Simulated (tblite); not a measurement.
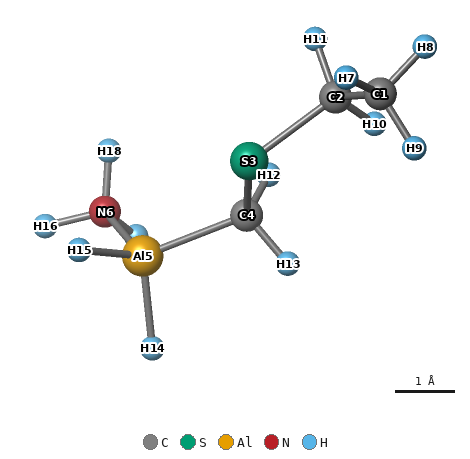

Fig. 1: The starting structure (ball-and-stick view, seen at a tilt; atoms are numbered from 1 in the order of the input). Sticks mark near contacts.

**C$_{3}$H$_{12}$AlNS: geometry relaxation (part 1 of 3)**

- system: C$_{3}$H$_{12}$AlNS, SMILES CCS[CH2][AlH2-][NH3+]
- method: GFN2-xTB geometry optimisation, gas phase (tblite 0.8.0)

It belongs to a series of runs on one base structure; here: H on S replaced by C2H5.

### Input file
```
{"job": {"kind": "relax", "xc": "GFN2-xTB", "basis": "xTB"}, "charge": 0, "multiplicity": 1}
C     -3.569100     0.085800     0.504400
C     -2.256300    -0.477300     0.082300
S     -0.839300     0.263800     0.986000
C      0.448200     0.540000    -0.237200
Al     2.265500     0.647600     0.506100
N      3.391900    -0.764900    -0.145900
H     -3.778300     0.040300     1.581700
H     -4.354300    -0.542600     0.024300
H     -3.703800     1.098300     0.081800
H     -2.113600    -0.205600    -0.978300
H     -2.192600    -1.573500     0.211900
H      0.375800    -0.306100    -0.965200
H      0.208400     1.465500    -0.754900
H      2.933800     2.008400    -0.051800
H      2.330000     0.760100     2.089400
H      4.268500    -0.773000     0.438600
H      3.633700    -0.562600    -1.138100
H      2.942600    -1.697800    -0.041100
```

The first line tells a small driver script what to run in tblite; the rest is the geometry in Å.

Command:
```bash
OMP_NUM_THREADS=1 python <driver script> task.json out
```

### Output
```
step      E/eV     max force
  0    -537.19369    2.798
  1    -537.42037    2.000
  2    -537.55957    0.954
  3    -537.62523    0.688
  4    -537.67122    0.509
  5    -537.69010    0.376
  6    -537.70382    0.252
  7    -537.71247    0.235
  8    -537.71803    0.194
  9    -537.72270    0.168
 10    -537.72792    0.175
 11    -537.73251    0.195
 12    -537.73659    0.252
 13    -537.74070    0.249
 14    -537.74479    0.169
 15    -537.74779    0.106
 16    -537.74980    0.113
 17    -537.75162    0.114
 18    -537.75338    0.116
 19    -537.75488    0.085
 20    -537.75622    0.096
 21    -537.75775    0.133
 22    -537.75971    0.151
 23    -537.76186    0.140
 24    -537.76369    0.108
 25    -537.76504    0.076
 26    -537.76623    0.088
 27    -537.76757    0.092
 28    -537.76897    0.101
 29    -537.77048    0.116
 30    -537.77240    0.131
 31    -537.77490    0.151
 32    -537.77763    0.126
 33    -537.77974    0.082
 34    -537.78098    0.087
 35    -537.78190    0.102
 36    -537.78301    0.107
 37    -537.78450    0.095
 38    -537.78609    0.096
 39    -537.78747    0.090
 40    -537.78870    0.082
 41    -537.79012    0.095
 42    -537.79193    0.114
 43    -537.79378    0.108
 44    -537.79528    0.087
 45    -537.79649    0.090
 46    -537.79771    0.092
 47    -537.79899    0.100
 48    -537.80038    0.082
 49    -537.80145    0.085
 50    -537.80277    0.086
 51    -537.80409    0.106
 52    -537.80525    0.099
 53    -537.80612    0.059
 54    -537.80681    0.060
 55    -537.80740    0.059
 56    -537.80790    0.062
 57    -537.80833    0.049
 58    -537.80873    0.047
 59    -537.80912    0.051
 60    -537.80953    0.056
 61    -537.81000    0.059
 62    -537.81054    0.059
 63    -537.81116    0.059
 64    -537.81187    0.062
 65    -537.81277    0.095
 66    -537.81399    0.108
 67    -537.81549    0.125
 68    -537.81688    0.102
 69    -537.81780    0.062
 70    -537.81833    0.044
 71    -537.81877    0.064
 72    -537.81933    0.081
 73    -537.81991    0.069
 74    -537.82046    0.053
 75    -537.82100    0.058
 76    -537.82174    0.116
 77    -537.82287    0.136
 78    -537.82434    0.109
 79    -537.82532    0.093
 80    -537.82615    0.101
 81    -537.82696    0.089
 82    -537.82775    0.080
 83    -537.82841    0.055
 84    -537.82897    0.042
 85    -537.82930    0.048
 86    -537.82986    0.057
 87    -537.83046    0.050
 88    -537.83105    0.051
 89    -537.83153    0.051
 90    -537.83201    0.071
 91    -537.83265    0.090
 92    -537.83360    0.102
 93    -537.83493    0.086
 94    -537.83647    0.089
 95    -537.83799    0.085
 96    -537.83922    0.091
 97    -537.84093    0.127
 98    -537.84295    0.113
 99    -537.84677    0.129
100    -537.84869    0.110
101    -537.85143    0.107
102    -537.85731    0.165
103    -537.85997    0.160
104    -537.86649    0.297
105    -537.86790    0.197
106    -537.87278    0.131
107    -537.87475    0.219
108    -537.87828    0.122
109    -537.88306    0.131
110    -537.88881    0.147
111    -537.89505    0.223
112    -537.90284    0.203
113    -537.91028    0.185
114    -537.91651    0.144
115    -537.91806    0.285
116    -537.92109    0.152
117    -537.92369    0.119
118    -537.92639    0.086
119    -537.92820    0.127
120    -537.92908    0.077
121    -537.92987    0.106
122    -537.93115    0.084
123    -537.93310    0.101
124    -537.93513    0.126
125    -537.93781    0.188
126    -537.94093    0.192
127    -537.94522    0.170
128    -537.94960    0.131
129    -537.95291    0.168
130    -537.95299    0.323
131    -537.95701    0.129
132    -537.95871    0.140
133    -537.96081    0.113
134    -537.96314    0.116
135    -537.96437    0.113
136    -537.96592    0.102
137    -537.96688    0.083
138    -537.96789    0.085
139    -537.96907    0.091
140    -537.97035    0.085
141    -537.97155    0.130
142    -537.97256    0.133
143    -537.97369    0.208
144    -537.97501    0.123
145    -537.97688    0.075
146    -537.97770    0.097
147    -537.97870    0.095
148    -537.97983    0.101
149    -537.98088    0.066
150    -537.98177    0.070
151    -537.98256    0.097
152    -537.98377    0.124
153    -537.98520    0.121
154    -537.98677    0.139
155    -537.98859    0.139
156    -537.99123    0.127
157    -537.99383    0.124
158    -537.99620    0.118
159    -537.99811    0.125
160    -537.99931    0.116
161    -538.00065    0.101
162    -538.00187    0.076
163    -538.00410    0.070
164    -538.00577    0.090
165    -538.00774    0.105
166    -538.01044    0.165
167    -538.01326    0.146
168    -538.00244    0.467
169    -538.01664    0.257
170    -538.01711    0.154
171    -538.02075    0.107
172    -538.02335    0.289
173    -538.02607    0.256
174    -538.03271    0.121
175    -538.03374    0.258
176    -538.03440    0.228
177    -538.03766    0.135
178    -538.03941    0.148
179    -538.04161    0.135
180    -538.04574    0.121
181    -538.05299    0.170
182    -538.05777    0.358
183    -538.06051    0.414
184    -538.07115    0.383
185    -538.07882    0.200
186    -538.08741    0.222
187    -538.09794    0.284
188    -538.10697    0.258
189    -538.11350    0.213
190    -538.11562    0.229
191    -538.11977    0.135
192    -538.12173    0.118
193    -538.12320    0.116
194    -538.12407    0.068
195    -538.12440    0.097
196    -538.12484    0.049
197    -538.12516    0.041
198    -538.12567    0.046
199    -538.12611    0.045
200    -538.12656    0.050
201    -538.12704    0.053
202    -538.12752    0.061
203    -538.12805    0.072
204    -538.12874    0.101
205    -538.12962    0.078
206    -538.13066    0.076
207    -538.13160    0.103
208    -538.13265    0.099
209    -538.13358    0.147
210    -538.13461    0.118
211    -538.13566    0.097
212    -538.13722    0.072
213    -538.13846    0.101
214    -538.13983    0.084
215    -538.14100    0.140
216    -538.14197    0.098
217    -538.14319    0.070
218    -538.14414    0.066
219    -538.14457    0.049
220    -538.14519    0.055
221    -538.14567    0.047
222    -538.14607    0.048
223    -538.14638    0.056
224    -538.14678    0.054
225    -538.14745    0.059
226    -538.14841    0.077
227    -538.14947    0.080
228    -538.15048    0.058
229    -538.15128    0.088
230    -538.15218    0.075
231    -538.15294    0.074
232    -538.15379    0.074
233    -538.15445    0.063
234    -538.15531    0.060
235    -538.15589    0.081
236    -538.15611    0.083
237    -538.15688    0.050
238    -538.15724    0.040
239    -538.15793    0.043
240    -538.15818    0.051
241    -538.15848    0.037
242    -538.15862    0.032
243    -538.15876    0.027
244    -538.15884    0.021
245    -538.15891    0.021
246    -538.15898    0.023
247    -538.15906    0.025
248    -538.15915    0.026
249    -538.15928    0.023
250    -538.15941    0.026
251    -538.15953    0.026
252    -538.15964    0.025
253    -538.15979    0.032
254    -538.15996    0.031
255    -538.16012    0.031
256    -538.16023    0.028
257    -538.16033    0.024
258    -538.16045    0.022
259    -538.16058    0.027
260    -538.16068    0.022
261    -538.16075    0.023
262    -538.16080    0.024
263    -538.16085    0.019
264    -538.16090    0.018
265    -538.16097    0.021
266    -538.16107    0.028
267    -538.16120    0.029
268    -538.16135    0.028
269    -538.16147    0.022
270    -538.16155    0.030
271    -538.16162    0.025
272    -538.16170    0.026
273    -538.16179    0.021
274    -538.16187    0.018
275    -538.16196    0.027
276    -538.16202    0.018
277    -538.16207    0.023
278    -538.16211    0.019
279    -538.16214    0.013
280    -538.16217    0.012
281    -538.16219    0.009
```

### Trajectory as extended XYZ (Å, eV, eV/Å), 27 of the 282 frames kept, from step=0 to step=281
```
18
Properties=species:S:1:pos:R:3:forces:R:3 step=0 energy=-537.19369
C    -3.5691    0.0858    0.5044   -1.6080  -0.1540  -0.3570
C    -2.2563   -0.4773    0.0823    0.7740  -0.2200  -0.7990
S    -0.8393    0.2638    0.9860   -0.0960   0.0310   1.0180
C     0.4482    0.5400   -0.2372   -0.1540  -1.0050  -0.8710
Al    2.2655    0.6476    0.5061   -0.1650   2.4540   1.3350
N     3.3919   -0.7649   -0.1459    1.0650  -0.9220   0.0640
H    -3.7783    0.0403    1.5817    0.3980   0.2690  -0.3760
H    -4.3543   -0.5426    0.0243    0.2740   0.3510   0.2440
H    -3.7038    1.0983    0.0818    0.1330  -0.3620   0.6490
H    -2.1136   -0.2056   -0.9783    0.0970  -0.3740   0.2730
H    -2.1926   -1.5735    0.2119   -0.0870   0.4510  -0.0590
H     0.3758   -0.3061   -0.9652   -0.2650   0.3490  -0.0060
H     0.2084    1.4655   -0.7549   -0.0840   0.1360  -0.3290
H     2.9338    2.0084   -0.0518    0.1180  -0.5530  -0.2110
H     2.3300    0.7601    2.0894    0.1600  -0.6050  -0.2440
H     4.2685   -0.7730    0.4386   -0.8900   0.0140  -0.7680
H     3.6337   -0.5626   -1.1381   -0.0790  -0.3570   0.7070
H     2.9426   -1.6978   -0.0411    0.4100   0.4950  -0.2700
18
Properties=species:S:1:pos:R:3:forces:R:3 step=11 energy=-537.73251
C    -3.5932    0.0792    0.4748    0.0590  -0.0400  -0.0150
C    -2.2422   -0.4706    0.0495    0.0490   0.0450   0.0430
S    -0.8502    0.2602    1.0262    0.0850   0.0270  -0.0390
C     0.4243    0.5083   -0.2815    0.0310   0.0470   0.0440
Al    2.2364    0.8360    0.5917   -0.1750   0.0510  -0.0680
N     3.3851   -0.7533   -0.1159   -0.0400   0.0350   0.0240
H    -3.7027    0.0314    1.5555    0.0480   0.0160  -0.0030
H    -4.3837   -0.5164    0.0261   -0.0720  -0.0330  -0.0570
H    -3.7174    1.1108    0.1538    0.0810   0.0110   0.0620
H    -2.0414   -0.2475   -0.9974   -0.0420  -0.0280  -0.0060
H    -2.1955   -1.5496    0.2120   -0.0350   0.0300  -0.0390
H     0.2943   -0.3225   -0.9896    0.0360  -0.0020   0.0580
H     0.1306    1.4243   -0.8206   -0.0420  -0.0680  -0.0180
H     3.0208    2.0073   -0.1053    0.0000  -0.0990   0.0860
H     2.3874    0.6429    2.1396    0.0430  -0.0500  -0.1390
H     4.2511   -0.7710    0.4146    0.0570   0.0430   0.0560
H     3.6228   -0.5860   -1.0910   -0.0150   0.0400  -0.0310
H     2.9647   -1.6774   -0.0486   -0.0680  -0.0260   0.0420
18
Properties=species:S:1:pos:R:3:forces:R:3 step=22 energy=-537.75971
C    -3.5654    0.0830    0.4827   -0.0680  -0.0080  -0.0030
C    -2.2269   -0.4743    0.0435    0.0180  -0.0060  -0.0160
S    -0.8461    0.2626    1.0200    0.1420   0.0410  -0.0300
C     0.4012    0.5272   -0.3041    0.0400  -0.0250  -0.0440
Al    2.2050    0.8539    0.5702   -0.0390  -0.0790   0.0010
N     3.3554   -0.7265   -0.0989    0.0490  -0.0490  -0.0300
H    -3.6727    0.0044    1.5623    0.0020  -0.0190  -0.0200
H    -4.3700   -0.4785    0.0082   -0.0140   0.0530   0.0100
H    -3.6532    1.1314    0.2041    0.0130  -0.0300   0.0320
H    -2.0414   -0.2490   -1.0066    0.0060  -0.0180   0.0210
H    -2.1831   -1.5540    0.1984   -0.0230   0.0070  -0.0200
H     0.3316   -0.3587   -0.9581    0.0010   0.0790   0.0520
H     0.0478    1.3865   -0.8959   -0.0090  -0.0790   0.0090
H     3.0530    1.9880   -0.0720    0.0120   0.0760  -0.0080
H     2.4017    0.5568    2.0851   -0.0500   0.0120   0.0430
H     4.2224   -0.7198    0.4365   -0.0810   0.0300  -0.0240
H     3.5937   -0.5751   -1.0775   -0.0140  -0.0360   0.0190
H     2.9382   -1.6516   -0.0040    0.0150   0.0510   0.0060
18
Properties=species:S:1:pos:R:3:forces:R:3 step=32 energy=-537.77763
C    -3.5349    0.0943    0.5046   -0.0510   0.0250   0.0220
C    -2.2020   -0.4693    0.0508   -0.0490  -0.0520  -0.0550
S    -0.7840    0.2449    0.9967    0.0340   0.0630  -0.0140
C     0.4178    0.5184   -0.3635   -0.0410  -0.0700  -0.0670
Al    2.1795    0.8680    0.5628   -0.0880  -0.0700   0.0350
N     3.3159   -0.7111   -0.1193    0.0980  -0.0690  -0.0100
H    -3.6646   -0.0601    1.5740    0.0200   0.0190  -0.0270
H    -4.3590   -0.3981   -0.0168    0.1220   0.0280   0.0130
H    -3.5846    1.1621    0.3000    0.0150  -0.0210   0.0400
H    -2.0225   -0.2472   -1.0002   -0.0230   0.0230  -0.0090
H    -2.1719   -1.5493    0.1968   -0.0030  -0.0440   0.0100
H     0.3924   -0.4053   -0.9661   -0.0350   0.0680  -0.0130
H     0.0095    1.3228   -0.9922    0.0090  -0.0620   0.0400
H     3.0372    2.0315    0.0023    0.0480   0.0760   0.0040
H     2.2947    0.5206    2.0814    0.0020   0.0140  -0.0160
H     4.1624   -0.6318    0.4413   -0.0350  -0.0230  -0.0270
H     3.5849   -0.6464   -1.1000   -0.0300   0.0230   0.0380
H     2.9205   -1.6375    0.0417    0.0090   0.0720   0.0340
18
Properties=species:S:1:pos:R:3:forces:R:3 step=43 energy=-537.79378
C    -3.4925    0.1132    0.5430    0.0040  -0.0030  -0.0230
C    -2.1832   -0.4689    0.0496   -0.0030  -0.0170  -0.0170
S    -0.7301    0.2416    0.9437    0.0270  -0.0080   0.0580
C     0.4273    0.4667   -0.4621   -0.0430   0.0120  -0.0450
Al    2.1357    0.8673    0.5474   -0.0440  -0.0440   0.0760
N     3.3160   -0.6913   -0.1080    0.0390  -0.0270  -0.0070
H    -3.6420   -0.1194    1.5961    0.0080   0.0360  -0.0730
H    -4.3121   -0.3125   -0.0377   -0.0090   0.0670   0.0840
H    -3.4908    1.1958    0.4193   -0.0310  -0.0820   0.0330
H    -2.0420   -0.2473   -1.0071    0.0070   0.0280  -0.0140
H    -2.1594   -1.5495    0.1937    0.0020  -0.0240   0.0150
H     0.3629   -0.4629   -1.0478    0.0380   0.0180  -0.0060
H    -0.0086    1.2612   -1.0804    0.0440   0.0110  -0.0410
H     2.9947    2.0884    0.1204   -0.0200   0.0290  -0.0530
H     2.1792    0.5052    2.0691   -0.0190  -0.0300  -0.0440
H     4.1732   -0.5926    0.4297   -0.0010  -0.0260   0.0080
H     3.5618   -0.6949   -1.0962   -0.0190   0.0270   0.0190
H     2.9011   -1.5937    0.1212    0.0200   0.0340   0.0290
18
Properties=species:S:1:pos:R:3:forces:R:3 step=54 energy=-537.80681
C    -3.4552    0.1282    0.5835    0.0590  -0.0080  -0.0080
C    -2.1739   -0.4728    0.0392    0.0500   0.0210  -0.0070
S    -0.6767    0.2288    0.8787   -0.0070  -0.0340  -0.0300
C     0.4404    0.4343   -0.5650   -0.0090  -0.0040   0.0160
Al    2.0791    0.8509    0.5442   -0.0120   0.0100  -0.0020
N     3.3358   -0.6655   -0.0640    0.0010  -0.0060   0.0040
H    -3.6020   -0.1595    1.6213    0.0080   0.0020  -0.0080
H    -4.3062   -0.2122   -0.0046   -0.0010  -0.0180   0.0300
H    -3.4057    1.2131    0.5323   -0.0160   0.0140  -0.0020
H    -2.0543   -0.2405   -1.0178   -0.0540   0.0020  -0.0210
H    -2.1483   -1.5550    0.1778   -0.0300   0.0340   0.0020
H     0.3713   -0.4972   -1.1426    0.0050  -0.0400  -0.0010
H     0.0068    1.2248   -1.1877   -0.0040   0.0280  -0.0030
H     2.8785    2.1287    0.1704   -0.0090   0.0170  -0.0050
H     2.0534    0.4348    2.0463    0.0100  -0.0080   0.0290
H     4.2224   -0.5887    0.4255    0.0140   0.0300   0.0280
H     3.5249   -0.7046   -1.0626    0.0000  -0.0030  -0.0200
H     2.9009   -1.5414    0.2192   -0.0050  -0.0360  -0.0040
```

Timing: the GFN2-xTB geometry optimisation behind this (18 atoms in its input) needed 1.9 s on one thread of Arm Neoverse V2, with a peak memory of 0.18 GiB. The host was shared, so the time is rough.
